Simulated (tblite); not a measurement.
# Geometry relaxation of C6H13BSi (part 1 of 4)

- system: C6H13BSi
- method: GFN2-xTB geometry optimisation, gas phase (tblite 0.8.0)

It belongs to a series of runs on one base structure; here: H on B replaced by ethynyl.

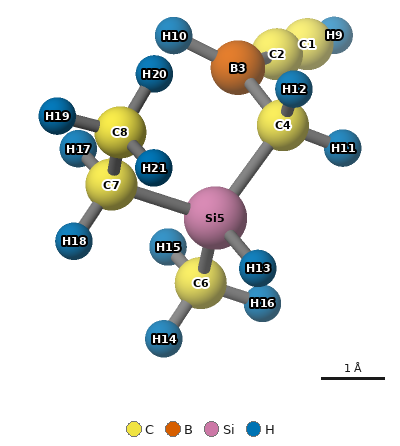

*The starting structure (ball-and-stick view, seen at a tilt; atoms are numbered from 1 in the order of the input).*

## Input file
```
{"job": {"kind": "relax", "xc": "GFN2-xTB", "basis": "xTB"}, "charge": 0, "multiplicity": 1}
C      4.181800    -0.371300    -0.388700
C      2.992100    -0.293000    -0.649800
B      1.507700    -0.209500    -0.955400
C      0.703500     1.158100    -0.727200
Si    -0.623000     0.912400     0.590300
C      0.162400     0.472300     2.214500
C     -1.830600    -0.431800     0.089000
C     -2.512300    -0.103700    -1.222300
H      5.211100    -0.433900    -0.165000
H      0.927900    -1.157700    -1.368000
H      1.398100     1.942100    -0.378200
H      0.230800     1.470100    -1.668400
H     -1.361900     2.178800     0.750300
H     -0.615200     0.378400     2.990600
H      0.704200    -0.482600     2.122300
H      0.879600     1.270700     2.520700
H     -1.285500    -1.394700     0.005500
H     -2.596200    -0.538500     0.892700
H     -3.252600    -0.902900    -1.462300
H     -1.768800    -0.053300    -2.042500
H     -3.062200     0.865900    -1.148600
```

The first line tells a small driver script what to run in tblite; the rest is the geometry in Å.

Run on 1 CPU thread, shared host.

Launched with:
```bash
OMP_NUM_THREADS=1 python <driver script> task.json out
```

## Output
```
step      E/eV     max force
  0    -607.70835    1.413
  1    -607.78710    2.927
  2    -607.82268    1.778
  3    -607.86642    0.391
  4    -607.87955    0.218
  5    -607.89109    0.273
  6    -607.89635    0.202
  7    -607.90219    0.144
  8    -607.90723    0.183
  9    -607.91103    0.167
 10    -607.91316    0.115
 11    -607.91479    0.108
 12    -607.91652    0.108
 13    -607.91844    0.124
 14    -607.92013    0.098
 15    -607.92133    0.095
 16    -607.92226    0.075
 17    -607.92320    0.081
 18    -607.92417    0.086
 19    -607.92499    0.063
 20    -607.92558    0.064
 21    -607.92611    0.065
 22    -607.92674    0.077
 23    -607.92746    0.070
 24    -607.92811    0.050
 25    -607.92859    0.040
 26    -607.92903    0.060
 27    -607.92964    0.086
 28    -607.93050    0.087
 29    -607.93147    0.064
 30    -607.93225    0.060
 31    -607.93277    0.061
 32    -607.93320    0.067
 33    -607.93361    0.053
 34    -607.93398    0.050
 35    -607.93435    0.046
 36    -607.93480    0.077
 37    -607.93543    0.103
 38    -607.93620    0.098
 39    -607.93691    0.059
 40    -607.93744    0.053
 41    -607.93792    0.068
 42    -607.93855    0.095
 43    -607.93929    0.093
 44    -607.93994    0.056
 45    -607.94039    0.043
 46    -607.94071    0.054
 47    -607.94102    0.065
 48    -607.94137    0.055
 49    -607.94181    0.055
 50    -607.94239    0.075
 51    -607.94319    0.095
 52    -607.94416    0.108
 53    -607.94520    0.083
 54    -607.94620    0.102
 55    -607.94718    0.154
 56    -607.94829    0.112
 57    -607.94978    0.078
 58    -607.95049    0.075
 59    -607.95130    0.077
 60    -607.95216    0.096
 61    -607.95318    0.106
 62    -607.95406    0.069
 63    -607.95477    0.084
 64    -607.95540    0.067
 65    -607.95606    0.081
 66    -607.95663    0.059
 67    -607.95693    0.112
 68    -607.95721    0.043
 69    -607.95745    0.038
 70    -607.95788    0.034
 71    -607.95814    0.035
 72    -607.95842    0.042
 73    -607.95871    0.043
 74    -607.95909    0.045
 75    -607.95939    0.032
 76    -607.95955    0.029
 77    -607.95965    0.035
 78    -607.95981    0.037
 79    -607.96008    0.055
 80    -607.96044    0.059
 81    -607.96077    0.036
 82    -607.96101    0.044
 83    -607.96121    0.047
 84    -607.96144    0.043
 85    -607.96168    0.041
 86    -607.96184    0.023
 87    -607.96194    0.030
 88    -607.96205    0.031
 89    -607.96216    0.026
 90    -607.96224    0.019
 91    -607.96229    0.014
 92    -607.96233    0.018
 93    -607.96238    0.022
 94    -607.96245    0.022
 95    -607.96251    0.013
 96    -607.96254    0.014
 97    -607.96257    0.015
 98    -607.96260    0.016
 99    -607.96264    0.014
100    -607.96267    0.011
101    -607.96270    0.014
102    -607.96272    0.018
103    -607.96277    0.021
104    -607.96283    0.021
105    -607.96290    0.019
106    -607.96295    0.015
107    -607.96300    0.017
108    -607.96305    0.023
109    -607.96311    0.018
110    -607.96316    0.016
111    -607.96319    0.013
112    -607.96321    0.016
113    -607.96326    0.020
114    -607.96331    0.023
115    -607.96337    0.020
116    -607.96342    0.015
117    -607.96346    0.014
118    -607.96351    0.015
119    -607.96355    0.015
120    -607.96359    0.014
121    -607.96363    0.019
122    -607.96367    0.018
123    -607.96371    0.021
124    -607.96376    0.018
125    -607.96380    0.012
126    -607.96383    0.015
127    -607.96385    0.013
128    -607.96387    0.010
129    -607.96390    0.010
130    -607.96394    0.016
131    -607.96400    0.022
132    -607.96408    0.023
133    -607.96415    0.017
134    -607.96421    0.023
135    -607.96427    0.025
136    -607.96435    0.029
137    -607.96447    0.033
138    -607.96461    0.029
139    -607.96473    0.022
140    -607.96483    0.026
141    -607.96493    0.040
142    -607.96505    0.038
143    -607.96522    0.019
144    -607.96531    0.020
145    -607.96538    0.017
146    -607.96544    0.019
147    -607.96549    0.016
148    -607.96552    0.011
149    -607.96555    0.011
150    -607.96558    0.018
151    -607.96562    0.018
152    -607.96565    0.013
153    -607.96567    0.010
154    -607.96568    0.010
155    -607.96570    0.010
156    -607.96572    0.008
```

## Trajectory as extended XYZ (Å, eV, eV/Å), 39 of the 157 frames kept, from step=0 to step=156
```
21
Properties=species:S:1:pos:R:3:forces:R:3 step=0 energy=-607.70835
C     4.1818   -0.3713   -0.3887   -1.3780   0.1040  -0.2970
C     2.9921   -0.2930   -0.6498    0.9420  -0.1310   0.3170
B     1.5077   -0.2095   -0.9554   -0.1410   0.4210  -0.0440
C     0.7035    1.1581   -0.7272    1.1880  -0.4540  -0.3940
Si   -0.6230    0.9124    0.5903   -0.3280   0.7140  -0.2570
C     0.1624    0.4723    2.2145    0.6170   0.0520   1.0020
C    -1.8306   -0.4318    0.0890   -0.2870  -0.5780   0.4850
C    -2.5123   -0.1037   -1.2223   -0.6870  -0.1410  -0.5320
H     5.2111   -0.4339   -0.1650   -0.1250   0.0140  -0.0420
H     0.9279   -1.1577   -1.3680    0.2610   0.1990   0.0290
H     1.3981    1.9421   -0.3782   -0.3980  -0.1290  -0.3550
H     0.2308    1.4701   -1.6684    0.1570   0.0070   0.3700
H    -1.3619    2.1788    0.7503   -0.0570   0.1060  -0.0250
H    -0.6152    0.3784    2.9906    0.5830  -0.0120  -0.2260
H     0.7042   -0.4826    2.1223   -0.1630   0.4750   0.2880
H     0.8796    1.2707    2.5207   -0.5440  -0.8040  -0.0840
H    -1.2855   -1.3947    0.0055   -0.4780   0.3910   0.0580
H    -2.5962   -0.5385    0.8927    0.4380  -0.1280  -0.5670
H    -3.2526   -0.9029   -1.4623    0.4590   0.6210  -0.0280
H    -1.7688   -0.0533   -2.0425   -0.5560   0.0440   0.4640
H    -3.0622    0.8659   -1.1486    0.4980  -0.7720  -0.1610
21
Properties=species:S:1:pos:R:3:forces:R:3 step=4 energy=-607.87955
C     4.1651   -0.3695   -0.3918    0.1090  -0.0010   0.0380
C     2.9880   -0.2966   -0.6432   -0.2130  -0.0290   0.0390
B     1.5128   -0.2001   -0.9602    0.0860  -0.0030  -0.0630
C     0.7406    1.1396   -0.7397    0.0700   0.0010   0.0740
Si   -0.6253    0.9323    0.5848    0.0260   0.0970  -0.0660
C     0.1709    0.4733    2.2297    0.0030   0.0270   0.0110
C    -1.8382   -0.4362    0.0912    0.0340   0.0210   0.0890
C    -2.5245   -0.1137   -1.2255   -0.0780  -0.0700  -0.0260
H     5.1958   -0.4327   -0.1694   -0.1440   0.0120  -0.0450
H     0.9430   -1.1459   -1.3676    0.1220   0.0400  -0.0650
H     1.3880    1.9445   -0.3958    0.0430   0.0930  -0.1630
H     0.2399    1.4693   -1.6508    0.0470  -0.0270   0.0520
H    -1.3682    2.1921    0.7480   -0.0300   0.1310  -0.0560
H    -0.5925    0.3761    2.9931    0.1180  -0.0360   0.1410
H     0.7033   -0.4680    2.1392    0.0610   0.0180   0.1480
H     0.8703    1.2463    2.5280    0.0420  -0.1010   0.1430
H    -1.3059   -1.3863    0.0079   -0.1340   0.0040   0.0070
H    -2.5879   -0.5494    0.8767   -0.0140  -0.0960  -0.0680
H    -3.2462   -0.8872   -1.4716   -0.0890  -0.0230  -0.1270
H    -1.7918   -0.0514   -2.0268   -0.0630  -0.0060  -0.0150
H    -3.0461    0.8395   -1.1567    0.0050  -0.0520  -0.0490
21
Properties=species:S:1:pos:R:3:forces:R:3 step=8 energy=-607.90723
C     4.1564   -0.3681   -0.3900   -0.1310   0.0000  -0.0040
C     2.9757   -0.3044   -0.6286    0.1480   0.0010   0.0460
B     1.5185   -0.1953   -0.9701   -0.0780   0.0090   0.0530
C     0.7546    1.1438   -0.7328   -0.0440   0.0550  -0.0510
Si   -0.6232    0.9494    0.5846   -0.0090  -0.1010   0.1520
C     0.1739    0.4752    2.2388    0.0180  -0.0200   0.0640
C    -1.8413   -0.4325    0.0937   -0.0840   0.0040  -0.1310
C    -2.5362   -0.1257   -1.2297    0.0240   0.0370  -0.0130
H     5.1816   -0.4312   -0.1753    0.1100  -0.0070   0.0210
H     0.9657   -1.1416   -1.3871   -0.0050   0.0060  -0.1140
H     1.4009    1.9647   -0.4279    0.0610   0.0170  -0.0150
H     0.2482    1.4619   -1.6425   -0.0460  -0.0160  -0.0560
H    -1.3713    2.2174    0.7339    0.0510  -0.0050  -0.0520
H    -0.5697    0.3692    3.0210   -0.0170   0.0000   0.0420
H     0.7144   -0.4639    2.1670    0.0040  -0.0190  -0.0200
H     0.8815    1.2299    2.5580    0.0600   0.0630   0.0500
H    -1.3269   -1.3894    0.0097    0.0600  -0.0140  -0.0060
H    -2.5947   -0.5661    0.8692   -0.0520   0.0440   0.0440
H    -3.2628   -0.8924   -1.4947    0.0210   0.0030   0.0300
H    -1.8043   -0.0553   -2.0310   -0.0170  -0.0490  -0.0200
H    -3.0498    0.8305   -1.1666   -0.0750  -0.0070  -0.0220
21
Properties=species:S:1:pos:R:3:forces:R:3 step=12 energy=-607.91652
C     4.1557   -0.3694   -0.3840    0.0910  -0.0110   0.0380
C     2.9750   -0.3050   -0.6184   -0.0840   0.0160   0.0200
B     1.5132   -0.1927   -0.9645    0.0530   0.0040  -0.0150
C     0.7516    1.1519   -0.7346   -0.0020  -0.0620   0.0090
Si   -0.6224    0.9416    0.6006    0.0470   0.0320  -0.0780
C     0.1814    0.4749    2.2569    0.0090   0.0110   0.0120
C    -1.8506   -0.4324    0.0868    0.0570   0.0240   0.0890
C    -2.5415   -0.1250   -1.2363   -0.0200  -0.0120   0.0010
H     5.1866   -0.4314   -0.1755   -0.0460   0.0000  -0.0060
H     0.9732   -1.1353   -1.4150    0.0040   0.0720  -0.0410
H     1.4115    1.9714   -0.4435   -0.0800  -0.0510  -0.0090
H     0.2410    1.4572   -1.6483   -0.0390  -0.0030   0.0380
H    -1.3606    2.2220    0.7199    0.0540  -0.0560  -0.0010
H    -0.5631    0.3666    3.0396    0.0270   0.0020   0.0200
H     0.7196   -0.4657    2.1747    0.0050   0.0100   0.0230
H     0.8925    1.2312    2.5766   -0.0270  -0.0250   0.0010
H    -1.3275   -1.3884    0.0080   -0.0300   0.0410  -0.0190
H    -2.6039   -0.5633    0.8678    0.0010   0.0250  -0.0550
H    -3.2657   -0.8947   -1.4976   -0.0050  -0.0250   0.0210
H    -1.8105   -0.0642   -2.0383   -0.0060   0.0110  -0.0170
H    -3.0646    0.8267   -1.1755   -0.0080  -0.0030  -0.0320
21
Properties=species:S:1:pos:R:3:forces:R:3 step=16 energy=-607.92226
C     4.1555   -0.3717   -0.3741   -0.0420   0.0040   0.0060
C     2.9732   -0.3029   -0.6016    0.0370  -0.0180   0.0300
B     1.5184   -0.1904   -0.9654   -0.0050   0.0110  -0.0740
C     0.7488    1.1442   -0.7387    0.0010   0.0160  -0.0070
Si   -0.6104    0.9367    0.6041   -0.0160  -0.0180   0.0310
C     0.1864    0.4754    2.2695   -0.0050  -0.0150  -0.0280
C    -1.8503   -0.4236    0.0880   -0.0280   0.0040  -0.0600
C    -2.5455   -0.1263   -1.2384    0.0030   0.0050  -0.0170
H     5.1862   -0.4321   -0.1752    0.0310  -0.0060   0.0230
H     0.9804   -1.1138   -1.4484    0.0100  -0.0370  -0.0460
H     1.4024    1.9671   -0.4551   -0.0090   0.0390   0.0390
H     0.2251    1.4513   -1.6438   -0.0360  -0.0360   0.0070
H    -1.3405    2.2159    0.7096    0.0040   0.0400   0.0280
H    -0.5526    0.3653    3.0577   -0.0060   0.0060  -0.0300
H     0.7249   -0.4648    2.1861    0.0160  -0.0040   0.0270
H     0.8972    1.2297    2.5916   -0.0010   0.0070  -0.0190
H    -1.3327   -1.3803    0.0033   -0.0020  -0.0180   0.0150
H    -2.6119   -0.5539    0.8583    0.0150   0.0240   0.0320
H    -3.2669   -0.9017   -1.4924    0.0120  -0.0290   0.0380
H    -1.8193   -0.0691   -2.0453    0.0070   0.0120  -0.0010
H    -3.0773    0.8212   -1.1902    0.0150   0.0130   0.0060
21
Properties=species:S:1:pos:R:3:forces:R:3 step=21 energy=-607.92611
C     4.1551   -0.3729   -0.3628    0.0210  -0.0050   0.0120
C     2.9724   -0.3062   -0.5882   -0.0280  -0.0050  -0.0470
B     1.5240   -0.1873   -0.9838   -0.0090   0.0040   0.0290
C     0.7465    1.1408   -0.7418   -0.0150  -0.0040   0.0100
Si   -0.6073    0.9307    0.6079    0.0140   0.0460  -0.0200
C     0.1904    0.4719    2.2720    0.0100   0.0000   0.0080
C    -1.8526   -0.4182    0.0825    0.0260  -0.0080   0.0590
C    -2.5477   -0.1264   -1.2426    0.0010  -0.0050   0.0100
H     5.1878   -0.4343   -0.1670   -0.0270  -0.0020   0.0310
H     0.9908   -1.1070   -1.4847    0.0470   0.0150  -0.0340
H     1.3890    1.9723   -0.4522   -0.0200  -0.0130  -0.0310
H     0.2034    1.4393   -1.6385    0.0160   0.0130   0.0000
H    -1.3244    2.2212    0.7144    0.0170  -0.0140   0.0300
H    -0.5503    0.3664    3.0588   -0.0130  -0.0010  -0.0150
H     0.7332   -0.4666    2.2002    0.0040  -0.0050   0.0010
H     0.8978    1.2310    2.5917   -0.0060   0.0010  -0.0220
H    -1.3390   -1.3780    0.0043   -0.0100  -0.0140   0.0080
H    -2.6108   -0.5392    0.8581   -0.0090   0.0020   0.0050
H    -3.2632   -0.9122   -1.4794   -0.0120   0.0120  -0.0340
H    -1.8233   -0.0691   -2.0509    0.0030  -0.0150  -0.0090
H    -3.0811    0.8203   -1.1983   -0.0090  -0.0030   0.0070
21
Properties=species:S:1:pos:R:3:forces:R:3 step=25 energy=-607.92859
C     4.1516   -0.3748   -0.3521   -0.0180  -0.0060  -0.0010
C     2.9712   -0.3103   -0.5905    0.0180   0.0340   0.0090
B     1.5260   -0.1853   -0.9908   -0.0010   0.0120  -0.0370
C     0.7417    1.1379   -0.7440   -0.0060   0.0020  -0.0180
Si   -0.6032    0.9316    0.6104   -0.0030  -0.0240   0.0070
C     0.1950    0.4685    2.2739   -0.0140   0.0100  -0.0240
C    -1.8515   -0.4157    0.0871   -0.0290   0.0010  -0.0250
C    -2.5472   -0.1284   -1.2410   -0.0090  -0.0030  -0.0090
H     5.1820   -0.4371   -0.1496    0.0080  -0.0090   0.0360
H     1.0142   -1.0978   -1.5246   -0.0110   0.0080  -0.0170
H     1.3764    1.9760   -0.4593    0.0240  -0.0140  -0.0160
H     0.1914    1.4337   -1.6368    0.0140   0.0040  -0.0240
H    -1.3096    2.2271    0.7285    0.0050  -0.0210   0.0210
H    -0.5527    0.3669    3.0550    0.0250   0.0030   0.0010
H     0.7410   -0.4695    2.2113   -0.0180   0.0200  -0.0140
H     0.8987    1.2337    2.5866   -0.0050  -0.0130   0.0190
H    -1.3468   -1.3804    0.0098    0.0100   0.0050   0.0300
H    -2.6120   -0.5275    0.8614   -0.0120  -0.0090   0.0110
H    -3.2621   -0.9142   -1.4795   -0.0150  -0.0080   0.0020
H    -1.8278   -0.0743   -2.0545    0.0280  -0.0010   0.0290
H    -3.0850    0.8162   -1.2018    0.0090   0.0090   0.0210
21
Properties=species:S:1:pos:R:3:forces:R:3 step=29 energy=-607.93147
C     4.1474   -0.3794   -0.3386    0.0240   0.0080   0.0210
C     2.9714   -0.3010   -0.5937   -0.0190   0.0130   0.0020
B     1.5295   -0.1787   -1.0123    0.0480  -0.0120  -0.0400
C     0.7339    1.1350   -0.7534    0.0340   0.0000  -0.0380
Si   -0.6004    0.9264    0.6099   -0.0220  -0.0160  -0.0510
C     0.1969    0.4683    2.2699    0.0230  -0.0070   0.0430
C    -1.8584   -0.4146    0.0905    0.0050  -0.0200   0.0440
C    -2.5501   -0.1319   -1.2407    0.0110  -0.0100   0.0410
H     5.1746   -0.4440   -0.1143   -0.0430  -0.0080   0.0150
H     1.0369   -1.0839   -1.5765   -0.0210   0.0090   0.0010
H     1.3700    1.9730   -0.4735    0.0160   0.0080   0.0140
H     0.1830    1.4303   -1.6452   -0.0210   0.0120  -0.0280
H    -1.2912    2.2240    0.7545   -0.0360   0.0260  -0.0090
H    -0.5490    0.3688    3.0508   -0.0330  -0.0050   0.0330
H     0.7435   -0.4674    2.2158    0.0190  -0.0430  -0.0330
H     0.8977    1.2334    2.5856    0.0270   0.0250   0.0060
H    -1.3527   -1.3809    0.0272   -0.0220   0.0110  -0.0050
H    -2.6179   -0.5176    0.8684   -0.0060  -0.0050  -0.0220
H    -3.2663   -0.9180   -1.4800    0.0190   0.0280   0.0050
H    -1.8220   -0.0806   -2.0475   -0.0270   0.0070   0.0240
H    -3.0854    0.8149   -1.1976    0.0220  -0.0220  -0.0240
```

Run time: the GFN2-xTB geometry optimisation behind this (21 atoms in its input) took 2.2 s (wall time) on one thread of Arm Neoverse N1, with a peak memory of 0.18 GiB. The machine was shared with other jobs, which can slow a run.
